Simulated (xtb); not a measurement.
**Energy and gradient calculation, with input and output: C2H7GeNSi (charge +1)**

The run: energy and gradient calculation of C2H7GeNSi, charge +1, multiplicity 2. Method and program: GFN2-xTB (xtb 6.7.1).

The geometry is that of the parent species in another charge or spin state. The geometry comes from this level: GFN2-xTB.

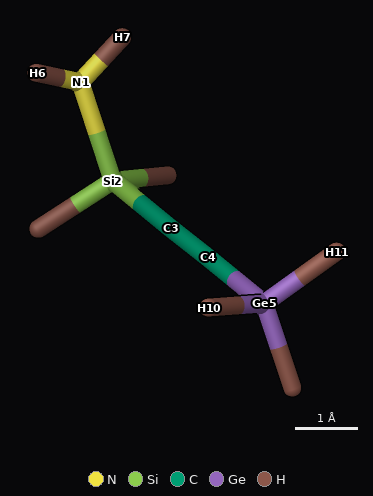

*The input geometry (stick view, seen at a tilt; atoms are numbered from 1 in the order of the input). Sticks mark near contacts.*

Bond lengths as drawn: C–C 1.21 Å, C–Ge 1.89 Å, C–Si 1.86 Å, Ge–H 1.49 Å, H–N 1.01 Å, H–Si 1.46 Å and N–Si 1.72 Å.

Summary

```json
{"quantity": "outcome", "value": "converged"}
{"quantity": "electrons treated", "value": "27"}
{"quantity": "total energy", "value": "−13.867832 hartree"}
{"quantity": "dispersion energy", "value": "−0.005912 hartree"}
{"quantity": "basis functions", "value": "39"}
{"quantity": "largest force", "value": "0.826 eV/Å"}
{"quantity": "hardware", "value": "1 thread of Intel Xeon @ 2.50GHz (Skylake/Cascade Lake), 192 GiB of memory available, shared host"}
{"quantity": "peak memory", "value": "0.069 GiB"}
```

Input file (coord)
```
$coord angs
    -2.6075400     0.3096000     1.2310900  N
    -1.0848700    -0.3919100     1.6323500  Si
     0.2080400    -0.2269900     0.3003800  C
     1.0242000    -0.0916700    -0.5852600  C
     2.3110400     0.1274200    -1.9525400  Ge
    -2.6781200     1.3123400     1.1568500  H
    -3.1707100    -0.1209300     0.5154000  H
    -1.3426700    -1.8172300     1.8377000  H
    -0.6082500     0.3354300     2.8085500  H
     2.5545400     1.5838600    -2.1737600  H
     1.8079700    -0.4841800    -3.2181400  H
     3.5863800    -0.5357500    -1.5526100  H
$end
```

File input.inp
```
$chrg 1
$spin 1
$end
```

Launch command:
```bash
xtb coord --json --input input.inp --grad --gfn2 --parallel 1 | tee out.txt
```

Output
```
* xtb version 6.7.1
   ID    Z sym.   atoms
    1    7 N      1
    2   14 Si     2
    3    6 C      3, 4
    4   32 Ge     5
    5    1 H      6-12

           -------------------------------------------------
          |                Calculation Setup                |
           -------------------------------------------------

          program call               : xtb coord --json --input input.inp --grad --gfn2 --parallel 1
          coordinate file            : coord
          omp threads                :                     1

           -------------------------------------------------
          |                 G F N 2 - x T B                 |
           -------------------------------------------------

      * Hamiltonian:
        H0-scaling (s, p, d)           1.850000    2.230000    2.230000
        zeta-weighting                 0.500000
      * Dispersion:
        s8                             2.700000
        a1                             0.520000
        a2                             5.000000
        s9                             5.000000
      * Repulsion:
        kExp                           1.500000    1.000000
        rExp                           1.000000
      * Coulomb:
        alpha                          2.000000
        third order                    shell-resolved
        anisotropic                    true
        a3                             3.000000
        a5                             4.000000
        cn-shift                       1.200000
        cn-exp                         4.000000
        max-rad                        5.000000

          ...................................................
          :                      SETUP                      :
          :.................................................:
          :  # basis functions                  39          :
          :  # atomic orbitals                  37          :
          :  # shells                           19          :
          :  # electrons                        27          :
          :  max. iterations                   250          :
          :  Hamiltonian                  GFN2-xTB          :
          :  restarted?                      false          :
          :  GBSA solvation                  false          :
          :  PC potential                    false          :
          :  electronic temp.          300.0000000     K    :
          :  accuracy                    1.0000000          :
          :  -> integral cutoff          0.2500000E+02      :
          :  -> integral neglect         0.1000000E-07      :
          :  -> SCF convergence          0.1000000E-05 Eh   :
          :  -> wf. convergence          0.1000000E-03 e    :
          :  Broyden damping             0.4000000          :
          :  net charge                          1          :
          :  unpaired electrons                  1          :
          ...................................................

 iter      E             dE          RMSdq      gap      omega  full diag
   1    -13.6926430 -0.136926E+02  0.800E+00    2.65       0.0  T
   2    -13.6799985  0.126445E-01  0.683E+00    3.65       1.0  T
   3    -13.9796013 -0.299603E+00  0.340E+00    4.76       1.0  T
   4    -13.9245212  0.550801E-01  0.333E+00    4.30       1.0  T
   5    -14.0004619 -0.759407E-01  0.305E+00    4.24       1.0  T
   6    -13.9824536  0.180083E-01  0.208E+00    4.56       1.0  T
   7    -14.0319548 -0.495012E-01  0.228E+00    4.44       1.0  T
   8    -14.0667527 -0.347978E-01  0.193E+00    4.57       1.0  T
   9    -14.0667342  0.184161E-04  0.192E+00    4.57       1.0  T
  10    -14.0896047 -0.228705E-01  0.888E-01    4.70       1.0  T
  11    -14.0881831  0.142162E-02  0.792E-01    4.68       1.0  T
  12    -14.0888604 -0.677321E-03  0.657E-01    4.67       1.0  T
  13    -14.0899844 -0.112402E-02  0.544E-01    4.68       1.0  T
  14    -14.0900258 -0.414106E-04  0.599E-01    4.68       1.0  T
  15    -14.0895751  0.450738E-03  0.490E-01    4.69       1.0  T
  16    -14.0919615 -0.238644E-02  0.262E-01    4.68       1.0  T
  17    -14.0921416 -0.180027E-03  0.691E-02    4.68       1.0  T
  18    -14.0918051  0.336426E-03  0.210E-01    4.68       1.0  T
  19    -14.0921507 -0.345538E-03  0.463E-02    4.68       1.0  T
  20    -14.0921716 -0.209303E-04  0.129E-02    4.68       2.2  T
  21    -14.0921715  0.668811E-07  0.131E-02    4.68       2.2  T
  22    -14.0921692  0.235630E-05  0.202E-02    4.68       1.4  T
  23    -14.0921717 -0.252309E-05  0.101E-02    4.68       2.9  T
  24    -14.0921723 -0.586922E-06  0.324E-03    4.68       8.9  T
  25    -14.0921724 -0.823057E-07  0.799E-04    4.68      36.1  T
  26    -14.0921724 -0.182926E-08  0.476E-04    4.68      60.6  T

   *** convergence criteria satisfied after 26 iterations ***

         #    Occupation            Energy/Eh            Energy/eV
      -------------------------------------------------------------
         1        2.0000           -0.9221407             -25.0927
       ...           ...                  ...                  ...
         8        2.0000           -0.6258256             -17.0296
         9        2.0000           -0.6234805             -16.9658
        10        2.0000           -0.6082153             -16.5504
        11        2.0000           -0.5982614             -16.2795
        12        1.9259           -0.5887786             -16.0215
        13        1.6586           -0.5870041             -15.9732
        14        1.4156           -0.5860562             -15.9474 (HOMO)
        15                         -0.4140749             -11.2676 (LUMO)
        16                         -0.4137592             -11.2590
        17                         -0.3457368              -9.4080
        18                         -0.3266838              -8.8895
        19                         -0.2989743              -8.1355
       ...                                ...                  ...
        37                          1.0246800              27.8830
      -------------------------------------------------------------
                  HL-Gap            0.1719812 Eh            4.6798 eV
             Fermi-level           -0.5432228 Eh          -14.7818 eV

 SCC (total)                   0 d,  0 h,  0 min,  0.018 sec
 SCC setup                      ...        0 min,  0.000 sec (  0.583%)
 Dispersion                     ...        0 min,  0.000 sec (  0.406%)
 classical contributions        ...        0 min,  0.000 sec (  0.112%)
 integral evaluation            ...        0 min,  0.001 sec (  8.272%)
 iterations                     ...        0 min,  0.012 sec ( 69.372%)
 molecular gradient             ...        0 min,  0.004 sec ( 20.235%)
 printout                       ...        0 min,  0.000 sec (  0.942%)

         :::::::::::::::::::::::::::::::::::::::::::::::::::::
         ::                     SUMMARY                     ::
         :::::::::::::::::::::::::::::::::::::::::::::::::::::
         :: total energy             -13.867831656131 Eh    ::
         :: gradient norm              0.031006952241 Eh/a0 ::
         :: HOMO-LUMO gap              4.679847607520 eV    ::
         ::.................................................::
         :: SCC energy               -14.092172171298 Eh    ::
         :: -> isotropic ES            0.094728842649 Eh    ::
         :: -> anisotropic ES         -0.009268389473 Eh    ::
         :: -> anisotropic XC          0.010497885588 Eh    ::
         :: -> dispersion             -0.005911658415 Eh    ::
         :: repulsion energy           0.224340515167 Eh    ::
         :: add. restraining           0.000000000000 Eh    ::
         :: total charge               1.000000000000 e     ::
         :::::::::::::::::::::::::::::::::::::::::::::::::::::

           -------------------------------------------------
          |                Property Printout                |
           -------------------------------------------------

    * Orbital Energies and Occupations

         #    Occupation            Energy/Eh            Energy/eV
      -------------------------------------------------------------
         1        2.0000           -0.9221407             -25.0927
         2        2.0000           -0.8081102             -21.9898
         3        2.0000           -0.7864852             -21.4014
         4        2.0000           -0.7623559             -20.7448
         5        2.0000           -0.6961213             -18.9424
         6        2.0000           -0.6661244             -18.1262
         7        2.0000           -0.6374351             -17.3455
         8        2.0000           -0.6258256             -17.0296
         9        2.0000           -0.6234805             -16.9658
        10        2.0000           -0.6082153             -16.5504
        11        2.0000           -0.5982614             -16.2795
        12        1.9259           -0.5887786             -16.0215
        13        1.6586           -0.5870041             -15.9732
        14        1.4156           -0.5860562             -15.9474 (HOMO)
        15                         -0.4140749             -11.2676 (LUMO)
        16                         -0.4137592             -11.2590
        17                         -0.3457368              -9.4080
        18                         -0.3266838              -8.8895
        19                         -0.2989743              -8.1355
        20                         -0.2820605              -7.6753
        21                         -0.2581714              -7.0252
        22                         -0.2570886              -6.9957
        23                         -0.1954298              -5.3179
        24                         -0.1696799              -4.6172
        25                         -0.1234536              -3.3593
       ...                                ...                  ...
        37                          1.0246800              27.8830
      -------------------------------------------------------------
                  HL-Gap            0.1719812 Eh            4.6798 eV
             Fermi-level           -0.5432228 Eh          -14.7818 eV

     #   Z          covCN         q      C6AA      α(0)
     1   7 N        2.541    -0.317    28.177     7.883
     2  14 Si       3.538     0.527    98.674    19.151
     3   6 C        1.862    -0.063    32.853     9.258
     4   6 C        1.879     0.004    31.032     8.997
     5  32 Ge       3.717     0.120   169.397    23.367
     6   1 H        0.861     0.215     1.030     1.590
     7   1 H        0.861     0.216     1.030     1.590
     8   1 H        0.918     0.021     2.717     2.578
     9   1 H        0.918     0.021     2.724     2.581
    10   1 H        0.939     0.091     1.868     2.137
    11   1 H        0.939     0.090     1.875     2.141
    12   1 H        0.940     0.075     2.026     2.225

 Mol. C6AA /au·bohr⁶  :       2382.552039
 Mol. C8AA /au·bohr⁸  :     106397.800035
 Mol. α(0) /au        :         83.498485

Wiberg/Mayer (AO) data.
largest (>0.10) Wiberg bond orders for each atom

 ---------------------------------------------------------------------------
     #   Z sym  total        # sym  WBO       # sym  WBO       # sym  WBO
 ---------------------------------------------------------------------------
     1   7 N    3.167 --     2 Si   1.120     7 H    0.938     6 H    0.938
     2  14 Si   3.623 --     1 N    1.120     9 H    0.809     8 H    0.809
                             3 C    0.797
     3   6 C    3.763 --     4 C    2.747     2 Si   0.797
     4   6 C    3.839 --     3 C    2.747     5 Ge   0.887
     5  32 Ge   3.341 --     4 C    0.887    12 H    0.812    11 H    0.777
                            10 H    0.775
     6   1 H    0.952 --     1 N    0.938
     7   1 H    0.951 --     1 N    0.938
     8   1 H    0.912 --     2 Si   0.809
     9   1 H    0.913 --     2 Si   0.809
    10   1 H    0.898 --     5 Ge   0.775
    11   1 H    0.902 --     5 Ge   0.777
    12   1 H    0.943 --     5 Ge   0.812
 ---------------------------------------------------------------------------

Topologies differ in total number of bonds
Writing topology from bond orders to xtbtopo.mol

molecular dipole:
                 x           y           z       tot (Debye)
 q only:       -0.215       0.019       0.126
   full:       -0.289       0.113      -0.030       0.793
molecular quadrupole (traceless):
                xx          xy          yy          xz          yz          zz
 q only:        9.254       0.184     -11.954     -16.182      -1.769       2.699
  q+dip:        9.943       0.297     -12.393     -17.078      -1.528       2.450
   full:        9.682      -0.176     -11.674     -15.478      -1.611       1.992

           -------------------------------------------------
          | TOTAL ENERGY              -13.867831656131 Eh   |
          | GRADIENT NORM               0.031006952241 Eh/α |
          | HOMO-LUMO GAP               4.679847607520 eV   |
           -------------------------------------------------

------------------------------------------------------------------------
------------------------------------------------------------------------
 total:
 *  cpu-time:     0 d,  0 h,  0 min,  0.029 sec
 * ratio c/w:     1.000 speedup
 SCF:
 *  cpu-time:     0 d,  0 h,  0 min,  0.018 sec
 * ratio c/w:     1.000 speedup
```

Standard error
```
normal termination of xtb
```

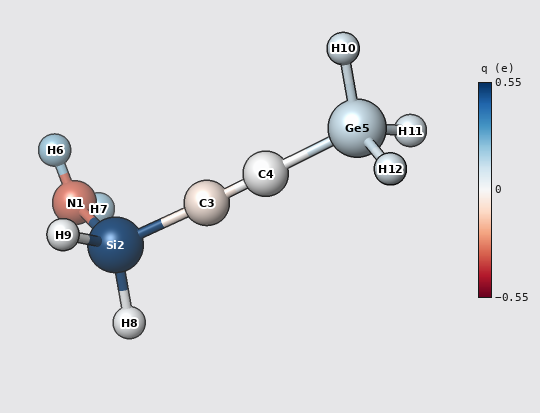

*Mulliken charges, as the colour of each atom (ball-and-stick view, seen at a tilt; atoms are numbered from 1 in the order of the input).*

By element: N −0.32, Si +0.53, C −0.06 to 0.00, Ge +0.12 and H +0.02 to +0.22 e.
